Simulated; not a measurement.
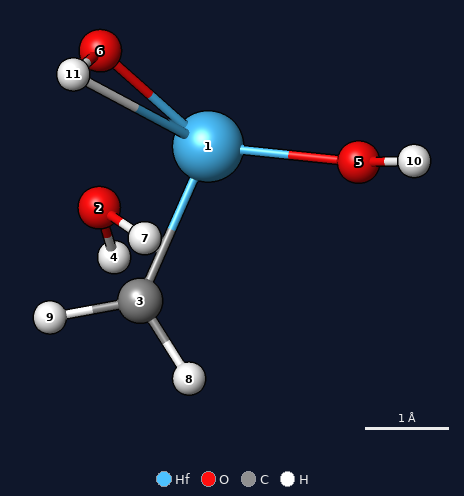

Figure 1. The input geometry (ball-and-stick view, seen at a tilt; atoms are numbered from 1 in the order of the input). Sticks mark near contacts. Bond lengths as drawn: C–H 1.11 Å, C–Hf 2.04 Å, Hf–O 1.95 Å, H–Hf 2.55 Å and H–O 0.97 to 1.00 Å.

# Molecular dynamics, with input and output: CH6HfO3 (part 1 of 3)

The run: molecular dynamics of CH6HfO3. Method and program: RKS PBE-D4/def2-SVP.

It belongs to a series of runs on one base structure; here: dynamics from the highest image of the converged band. Figures and captions count atoms from 1; the log counts them from 0 in places.

### Input file
```yaml
crystal:
  periodic: [false, false, false]
  atoms:
    - { symbol: Hf, position_ang: [-0.684444, 0.12353, 1.326102] }
    - { symbol: O, position_ang: [1.29089, -0.819273, -1.034673] }
    - { symbol: C, position_ang: [-1.585513, 0.064882, -0.498207] }
    - { symbol: H, position_ang: [0.369894, -0.426877, -1.102189] }
    - { symbol: O, position_ang: [0.153116, 1.875763, 1.462732] }
    - { symbol: O, position_ang: [0.358024, -1.518087, 1.436524] }
    - { symbol: H, position_ang: [1.864408, -0.173154, -1.484841] }
    - { symbol: H, position_ang: [-1.834633, 0.965114, -1.098377] }
    - { symbol: H, position_ang: [-1.79006, -0.869203, -1.064444] }
    - { symbol: H, position_ang: [0.894211, 2.490615, 1.374668] }
    - { symbol: H, position_ang: [0.964108, -1.713312, 0.682804] }
basis:
  gaussian: { orbitals: def2-SVP }
hamiltonian:
  xc: pbe
  dispersion: d4
md:
  timestep: 0.5
  n_steps: 200
  ensemble: nve
  temperature: 300.0
  initial_velocities: maxwell_boltzmann
  seed: 9702
```

Hardware: 2 threads of Arm Neoverse V1, 24 GiB of memory available, shared host.

Run as:
```bash
dft run input.yaml --threads 2 --pin off --max-ram 3072MiB --backend cpu --events-out ev --progress --plain --runs-dir out
```

### Log
```
Engine: dft, aarch64-unknown-linux-gnu
Functional definition: PBE
  parameter kappa = 0.804
  parameter beta = 0.06672455060314922
  exchange = pbe_x(kappa = kappa, mu = beta*pi^2/3)
  correlation = pbe_c(beta = beta)
1249 factors; their error is unknown
mean field evaluation 1: about -8542.8283 eV, gradient 1.2e2 eV
mean field evaluation 2: about -8264.4883 eV, gradient 3.3e2 eV
mean field evaluation 4: about -8564.3651 eV, gradient 5.1e1 eV
mean field evaluation 8: about -8571.0058 eV, gradient 2.1e0 eV
mean field evaluation 16: about -8570.9415 eV, gradient 1.4e-3 eV
mean field -8570.94147411 eV, -314.9762895806 hartree, gradient 6.3e-5 eV, S^2 0.000000; 1 other end points of the search recorded, 0 dependent functions left out
the calculation of the forces begins
reference -8570.94154446 eV, -314.9762921660 hartree; 24, 24 occupied and 94, 94 virtual orbitals, 1249 factors
md step     0: t =     0.00 fs  T =   300.0 K  F+E_penalty+E_count = -8571.16730444 eV  E_kin = 0.349002 eV  conserved = -8570.81830245 eV  (44 SCF iters)
these checks for a lower state are left out or cut short: starts, cluster_reference, orbital_swaps, neighbouring_geometries, increment
1249 factors; their error is unknown
mean field -8570.93622198 eV, -314.9760965684 hartree, gradient 2.3e-5 eV, S^2 0.000000; 0 other end points of the search recorded, 0 dependent functions left out
the calculation of the forces begins
reference -8570.93629234 eV, -314.9760991543 hartree; 24, 24 occupied and 94, 94 virtual orbitals, 1249 factors
md step     1: t =     0.50 fs  T =   295.6 K  F+E_penalty+E_count = -8571.16206984 eV  E_kin = 0.343880 eV  conserved = -8570.81818979 eV  (34 SCF iters, 3 dispersion substeps)
[... from here on the SCF iterations and repeated set-up lines of each step are left out, up to the last step ...]
md step     2: t =     1.00 fs  T =   283.7 K  F+E_penalty+E_count = -8571.14793565 eV  E_kin = 0.330023 eV  conserved = -8570.81791284 eV  (34 SCF iters, 3 dispersion substeps)
md step     3: t =     1.50 fs  T =   267.9 K  F+E_penalty+E_count = -8571.12921216 eV  E_kin = 0.311631 eV  conserved = -8570.81758151 eV  (34 SCF iters, 3 dispersion substeps)
md step     4: t =     2.00 fs  T =   252.5 K  F+E_penalty+E_count = -8571.11108296 eV  E_kin = 0.293767 eV  conserved = -8570.81731567 eV  (34 SCF iters, 3 dispersion substeps)
md step     5: t =     2.50 fs  T =   241.1 K  F+E_penalty+E_count = -8571.09773392 eV  E_kin = 0.280536 eV  conserved = -8570.81719754 eV  (34 SCF iters, 3 dispersion substeps)
md step     6: t =     3.00 fs  T =   235.4 K  F+E_penalty+E_count = -8571.09104687 eV  E_kin = 0.273801 eV  conserved = -8570.81724585 eV  (34 SCF iters, 3 dispersion substeps)
md step     7: t =     3.50 fs  T =   234.6 K  F+E_penalty+E_count = -8571.09028364 eV  E_kin = 0.272865 eV  conserved = -8570.81741884 eV  (34 SCF iters, 3 dispersion substeps)
md step     8: t =     4.00 fs  T =   236.5 K  F+E_penalty+E_count = -8571.09271710 eV  E_kin = 0.275074 eV  conserved = -8570.81764318 eV  (34 SCF iters, 3 dispersion substeps)
md step     9: t =     4.50 fs  T =   238.1 K  F+E_penalty+E_count = -8571.09478122 eV  E_kin = 0.276935 eV  conserved = -8570.81784580 eV  (34 SCF iters, 3 dispersion substeps)
md step    10: t =     5.00 fs  T =   236.6 K  F+E_penalty+E_count = -8571.09324392 eV  E_kin = 0.275270 eV  conserved = -8570.81797355 eV  (34 SCF iters, 3 dispersion substeps)
md step    11: t =     5.50 fs  T =   230.4 K  F+E_penalty+E_count = -8571.08607909 eV  E_kin = 0.268080 eV  conserved = -8570.81799883 eV  (34 SCF iters, 3 dispersion substeps)
md step    12: t =     6.00 fs  T =   219.2 K  F+E_penalty+E_count = -8571.07291862 eV  E_kin = 0.254999 eV  conserved = -8570.81791979 eV  (34 SCF iters, 3 dispersion substeps)
md step    13: t =     6.50 fs  T =   204.0 K  F+E_penalty+E_count = -8571.05507291 eV  E_kin = 0.237314 eV  conserved = -8570.81775924 eV  (34 SCF iters, 3 dispersion substeps)
md step    14: t =     7.00 fs  T =   187.0 K  F+E_penalty+E_count = -8571.03514213 eV  E_kin = 0.217579 eV  conserved = -8570.81756274 eV  (34 SCF iters, 3 dispersion substeps)
md step    15: t =     7.50 fs  T =   171.0 K  F+E_penalty+E_count = -8571.01626869 eV  E_kin = 0.198877 eV  conserved = -8570.81739122 eV  (34 SCF iters, 3 dispersion substeps)
md step    16: t =     8.00 fs  T =   158.0 K  F+E_penalty+E_count = -8571.00116529 eV  E_kin = 0.183860 eV  conserved = -8570.81730481 eV  (34 SCF iters, 3 dispersion substeps)
md step    17: t =     8.50 fs  T =   149.4 K  F+E_penalty+E_count = -8570.99119476 eV  E_kin = 0.173860 eV  conserved = -8570.81733517 eV  (34 SCF iters, 3 dispersion substeps)
md step    18: t =     9.00 fs  T =   144.8 K  F+E_penalty+E_count = -8570.98590966 eV  E_kin = 0.168447 eV  conserved = -8570.81746287 eV  (34 SCF iters, 3 dispersion substeps)
md step    19: t =     9.50 fs  T =   142.5 K  F+E_penalty+E_count = -8570.98336476 eV  E_kin = 0.165742 eV  conserved = -8570.81762247 eV  (33 SCF iters, 3 dispersion substeps)
md step    20: t =    10.00 fs  T =   140.4 K  F+E_penalty+E_count = -8570.98110218 eV  E_kin = 0.163361 eV  conserved = -8570.81774123 eV  (33 SCF iters, 3 dispersion substeps)
md step    21: t =    10.50 fs  T =   137.1 K  F+E_penalty+E_count = -8570.97723713 eV  E_kin = 0.159454 eV  conserved = -8570.81778323 eV  (33 SCF iters, 3 dispersion substeps)
md step    22: t =    11.00 fs  T =   131.7 K  F+E_penalty+E_count = -8570.97101057 eV  E_kin = 0.153250 eV  conserved = -8570.81776075 eV  (33 SCF iters, 3 dispersion substeps)
md step    23: t =    11.50 fs  T =   124.6 K  F+E_penalty+E_count = -8570.96263543 eV  E_kin = 0.144926 eV  conserved = -8570.81770955 eV  (33 SCF iters, 3 dispersion substeps)
md step    24: t =    12.00 fs  T =   116.2 K  F+E_penalty+E_count = -8570.95279527 eV  E_kin = 0.135141 eV  conserved = -8570.81765437 eV  (33 SCF iters, 3 dispersion substeps)
md step    25: t =    12.50 fs  T =   107.2 K  F+E_penalty+E_count = -8570.94228364 eV  E_kin = 0.124687 eV  conserved = -8570.81759691 eV  (45 SCF iters, 3 dispersion substeps)
md step    26: t =    13.00 fs  T =    98.4 K  F+E_penalty+E_count = -8570.93196876 eV  E_kin = 0.114441 eV  conserved = -8570.81752799 eV  (34 SCF iters, 3 dispersion substeps)
md step    27: t =    13.50 fs  T =    90.7 K  F+E_penalty+E_count = -8570.92291887 eV  E_kin = 0.105473 eV  conserved = -8570.81744569 eV  (34 SCF iters, 3 dispersion substeps)
md step    28: t =    14.00 fs  T =    85.1 K  F+E_penalty+E_count = -8570.91642196 eV  E_kin = 0.099058 eV  conserved = -8570.81736370 eV  (34 SCF iters, 3 dispersion substeps)
md step    29: t =    14.50 fs  T =    82.9 K  F+E_penalty+E_count = -8570.91376064 eV  E_kin = 0.096451 eV  conserved = -8570.81730957 eV  (34 SCF iters, 3 dispersion substeps)
md step    30: t =    15.00 fs  T =    84.6 K  F+E_penalty+E_count = -8570.91577606 eV  E_kin = 0.098462 eV  conserved = -8570.81731456 eV  (34 SCF iters, 3 dispersion substeps)
md step    31: t =    15.50 fs  T =    90.2 K  F+E_penalty+E_count = -8570.92238045 eV  E_kin = 0.104981 eV  conserved = -8570.81739986 eV  (34 SCF iters, 3 dispersion substeps)
md step    32: t =    16.00 fs  T =    98.6 K  F+E_penalty+E_count = -8570.93223796 eV  E_kin = 0.114676 eV  conserved = -8570.81756244 eV  (34 SCF iters, 3 dispersion substeps)
md step    33: t =    16.50 fs  T =   107.5 K  F+E_penalty+E_count = -8570.94284044 eV  E_kin = 0.125077 eV  conserved = -8570.81776334 eV  (34 SCF iters, 3 dispersion substeps)
md step    34: t =    17.00 fs  T =   114.5 K  F+E_penalty+E_count = -8570.95114012 eV  E_kin = 0.133211 eV  conserved = -8570.81792938 eV  (34 SCF iters, 3 dispersion substeps)
md step    35: t =    17.50 fs  T =   117.5 K  F+E_penalty+E_count = -8570.95469123 eV  E_kin = 0.136714 eV  conserved = -8570.81797674 eV  (34 SCF iters, 3 dispersion substeps)
md step    36: t =    18.00 fs  T =   116.1 K  F+E_penalty+E_count = -8570.95291700 eV  E_kin = 0.135061 eV  conserved = -8570.81785575 eV  (34 SCF iters, 3 dispersion substeps)
md step    37: t =    18.50 fs  T =   111.9 K  F+E_penalty+E_count = -8570.94781945 eV  E_kin = 0.130225 eV  conserved = -8570.81759466 eV  (34 SCF iters, 3 dispersion substeps)
md step    38: t =    19.00 fs  T =   108.5 K  F+E_penalty+E_count = -8570.94349798 eV  E_kin = 0.126192 eV  conserved = -8570.81730557 eV  (34 SCF iters, 3 dispersion substeps)
md step    39: t =    19.50 fs  T =   109.4 K  F+E_penalty+E_count = -8570.94442067 eV  E_kin = 0.127288 eV  conserved = -8570.81713265 eV  (34 SCF iters, 3 dispersion substeps)
md step    40: t =    20.00 fs  T =   117.0 K  F+E_penalty+E_count = -8570.95324037 eV  E_kin = 0.136072 eV  conserved = -8570.81716797 eV  (34 SCF iters, 3 dispersion substeps)
md step    41: t =    20.50 fs  T =   130.7 K  F+E_penalty+E_count = -8570.96940746 eV  E_kin = 0.152013 eV  conserved = -8570.81739466 eV  (33 SCF iters, 3 dispersion substeps)
md step    42: t =    21.00 fs  T =   147.6 K  F+E_penalty+E_count = -8570.98941426 eV  E_kin = 0.171713 eV  conserved = -8570.81770158 eV  (33 SCF iters, 3 dispersion substeps)
md step    43: t =    21.50 fs  T =   163.8 K  F+E_penalty+E_count = -8571.00846608 eV  E_kin = 0.190513 eV  conserved = -8570.81795341 eV  (33 SCF iters, 3 dispersion substeps)
md step    44: t =    22.00 fs  T =   175.8 K  F+E_penalty+E_count = -8571.02255176 eV  E_kin = 0.204491 eV  conserved = -8570.81806105 eV  (33 SCF iters, 3 dispersion substeps)
md step    45: t =    22.50 fs  T =   182.1 K  F+E_penalty+E_count = -8571.02985361 eV  E_kin = 0.211843 eV  conserved = -8570.81801039 eV  (33 SCF iters, 3 dispersion substeps)
md step    46: t =    23.00 fs  T =   183.2 K  F+E_penalty+E_count = -8571.03102636 eV  E_kin = 0.213179 eV  conserved = -8570.81784716 eV  (33 SCF iters, 3 dispersion substeps)
md step    47: t =    23.50 fs  T =   181.3 K  F+E_penalty+E_count = -8571.02853030 eV  E_kin = 0.210887 eV  conserved = -8570.81764292 eV  (33 SCF iters, 3 dispersion substeps)
md step    48: t =    24.00 fs  T =   178.9 K  F+E_penalty+E_count = -8571.02553250 eV  E_kin = 0.208070 eV  conserved = -8570.81746273 eV  (33 SCF iters, 3 dispersion substeps)
md step    49: t =    24.50 fs  T =   178.4 K  F+E_penalty+E_count = -8571.02487021 eV  E_kin = 0.207521 eV  conserved = -8570.81734964 eV  (33 SCF iters, 3 dispersion substeps)
md step    50: t =    25.00 fs  T =   181.4 K  F+E_penalty+E_count = -8571.02834205 eV  E_kin = 0.211018 eV  conserved = -8570.81732365 eV  (33 SCF iters, 3 dispersion substeps)
md step    51: t =    25.50 fs  T =   188.2 K  F+E_penalty+E_count = -8571.03636699 eV  E_kin = 0.218980 eV  conserved = -8570.81738666 eV  (34 SCF iters, 3 dispersion substeps)
md step    52: t =    26.00 fs  T =   198.1 K  F+E_penalty+E_count = -8571.04795098 eV  E_kin = 0.230426 eV  conserved = -8570.81752448 eV  (49 SCF iters, 3 dispersion substeps)
md step    53: t =    26.50 fs  T =   209.1 K  F+E_penalty+E_count = -8571.06093195 eV  E_kin = 0.243227 eV  conserved = -8570.81770452 eV  (33 SCF iters, 3 dispersion substeps)
md step    54: t =    27.00 fs  T =   218.9 K  F+E_penalty+E_count = -8571.07251503 eV  E_kin = 0.254637 eV  conserved = -8570.81787836 eV  (33 SCF iters, 3 dispersion substeps)
md step    55: t =    27.50 fs  T =   225.3 K  F+E_penalty+E_count = -8571.08003793 eV  E_kin = 0.262043 eV  conserved = -8570.81799510 eV  (33 SCF iters, 3 dispersion substeps)
md step    56: t =    28.00 fs  T =   226.7 K  F+E_penalty+E_count = -8571.08175626 eV  E_kin = 0.263736 eV  conserved = -8570.81802001 eV  (33 SCF iters, 3 dispersion substeps)
md step    57: t =    28.50 fs  T =   223.0 K  F+E_penalty+E_count = -8571.07736757 eV  E_kin = 0.259421 eV  conserved = -8570.81794703 eV  (33 SCF iters, 3 dispersion substeps)
md step    58: t =    29.00 fs  T =   215.1 K  F+E_penalty+E_count = -8571.06808882 eV  E_kin = 0.250290 eV  conserved = -8570.81779913 eV  (33 SCF iters, 3 dispersion substeps)
md step    59: t =    29.50 fs  T =   205.1 K  F+E_penalty+E_count = -8571.05627862 eV  E_kin = 0.238656 eV  conserved = -8570.81762240 eV  (33 SCF iters, 3 dispersion substeps)
md step    60: t =    30.00 fs  T =   195.3 K  F+E_penalty+E_count = -8571.04471144 eV  E_kin = 0.227237 eV  conserved = -8570.81747399 eV  (33 SCF iters, 3 dispersion substeps)
md step    61: t =    30.50 fs  T =   187.6 K  F+E_penalty+E_count = -8571.03569256 eV  E_kin = 0.218288 eV  conserved = -8570.81740413 eV  (33 SCF iters, 3 dispersion substeps)
md step    62: t =    31.00 fs  T =   183.0 K  F+E_penalty+E_count = -8571.03029822 eV  E_kin = 0.212865 eV  conserved = -8570.81743352 eV  (33 SCF iters, 3 dispersion substeps)
md step    63: t =    31.50 fs  T =   181.0 K  F+E_penalty+E_count = -8571.02806492 eV  E_kin = 0.210521 eV  conserved = -8570.81754362 eV  (33 SCF iters, 3 dispersion substeps)
md step    64: t =    32.00 fs  T =   180.2 K  F+E_penalty+E_count = -8571.02726628 eV  E_kin = 0.209578 eV  conserved = -8570.81768850 eV  (33 SCF iters, 3 dispersion substeps)
md step    65: t =    32.50 fs  T =   178.6 K  F+E_penalty+E_count = -8571.02560535 eV  E_kin = 0.207787 eV  conserved = -8570.81781840 eV  (33 SCF iters, 3 dispersion substeps)
md step    66: t =    33.00 fs  T =   174.6 K  F+E_penalty+E_count = -8571.02098606 eV  E_kin = 0.203090 eV  conserved = -8570.81789651 eV  (34 SCF iters, 3 dispersion substeps)
md step    67: t =    33.50 fs  T =   166.9 K  F+E_penalty+E_count = -8571.01211289 eV  E_kin = 0.194211 eV  conserved = -8570.81790216 eV  (34 SCF iters, 3 dispersion substeps)
md step    68: t =    34.00 fs  T =   155.6 K  F+E_penalty+E_count = -8570.99883705 eV  E_kin = 0.181006 eV  conserved = -8570.81783152 eV  (34 SCF iters, 3 dispersion substeps)
md step    69: t =    34.50 fs  T =   141.4 K  F+E_penalty+E_count = -8570.98223165 eV  E_kin = 0.164533 eV  conserved = -8570.81769843 eV  (32 SCF iters, 3 dispersion substeps)
md step    70: t =    35.00 fs  T =   126.2 K  F+E_penalty+E_count = -8570.96438009 eV  E_kin = 0.146847 eV  conserved = -8570.81753316 eV  (32 SCF iters, 3 dispersion substeps)
md step    71: t =    35.50 fs  T =   112.2 K  F+E_penalty+E_count = -8570.94789513 eV  E_kin = 0.130519 eV  conserved = -8570.81737635 eV  (33 SCF iters, 3 dispersion substeps)
md step    72: t =    36.00 fs  T =   101.4 K  F+E_penalty+E_count = -8570.93526979 eV  E_kin = 0.118001 eV  conserved = -8570.81726834 eV  (32 SCF iters, 3 dispersion substeps)
md step    73: t =    36.50 fs  T =    95.4 K  F+E_penalty+E_count = -8570.92822564 eV  E_kin = 0.110985 eV  conserved = -8570.81724070 eV  (33 SCF iters, 3 dispersion substeps)
md step    74: t =    37.00 fs  T =    94.5 K  F+E_penalty+E_count = -8570.92720362 eV  E_kin = 0.109894 eV  conserved = -8570.81730994 eV  (33 SCF iters, 3 dispersion substeps)
md step    75: t =    37.50 fs  T =    97.7 K  F+E_penalty+E_count = -8570.93110660 eV  E_kin = 0.113636 eV  conserved = -8570.81747031 eV  (33 SCF iters, 3 dispersion substeps)
md step    76: t =    38.00 fs  T =   102.9 K  F+E_penalty+E_count = -8570.93741720 eV  E_kin = 0.119733 eV  conserved = -8570.81768399 eV  (33 SCF iters, 3 dispersion substeps)
md step    77: t =    38.50 fs  T =   107.4 K  F+E_penalty+E_count = -8570.94282349 eV  E_kin = 0.124943 eV  conserved = -8570.81788015 eV  (33 SCF iters, 3 dispersion substeps)
md step    78: t =    39.00 fs  T =   108.6 K  F+E_penalty+E_count = -8570.94433280 eV  E_kin = 0.126356 eV  conserved = -8570.81797706 eV  (33 SCF iters, 3 dispersion substeps)
md step    79: t =    39.50 fs  T =   105.4 K  F+E_penalty+E_count = -8570.94052984 eV  E_kin = 0.122610 eV  conserved = -8570.81791978 eV  (33 SCF iters, 3 dispersion substeps)
md step    80: t =    40.00 fs  T =    98.6 K  F+E_penalty+E_count = -8570.93239142 eV  E_kin = 0.114675 eV  conserved = -8570.81771683 eV  (33 SCF iters, 3 dispersion substeps)
md step    81: t =    40.50 fs  T =    90.8 K  F+E_penalty+E_count = -8570.92312367 eV  E_kin = 0.105676 eV  conserved = -8570.81744788 eV  (34 SCF iters, 3 dispersion substeps)
md step    82: t =    41.00 fs  T =    85.7 K  F+E_penalty+E_count = -8570.91691708 eV  E_kin = 0.099684 eV  conserved = -8570.81723284 eV  (49 SCF iters, 3 dispersion substeps)
md step    83: t =    41.50 fs  T =    85.9 K  F+E_penalty+E_count = -8570.91710868 eV  E_kin = 0.099937 eV  conserved = -8570.81717183 eV  (33 SCF iters, 3 dispersion substeps)
md step    84: t =    42.00 fs  T =    92.3 K  F+E_penalty+E_count = -8570.92466152 eV  E_kin = 0.107371 eV  conserved = -8570.81729006 eV  (33 SCF iters, 3 dispersion substeps)
md step    85: t =    42.50 fs  T =   103.4 K  F+E_penalty+E_count = -8570.93777344 eV  E_kin = 0.120246 eV  conserved = -8570.81752706 eV  (34 SCF iters, 3 dispersion substeps)
```

The PBE-D4/def2-SVP dynamics run behind this (11 atoms in its input) took 9.1 min on 2 threads of Arm Neoverse V1. The machine was shared, and the program was a development build.
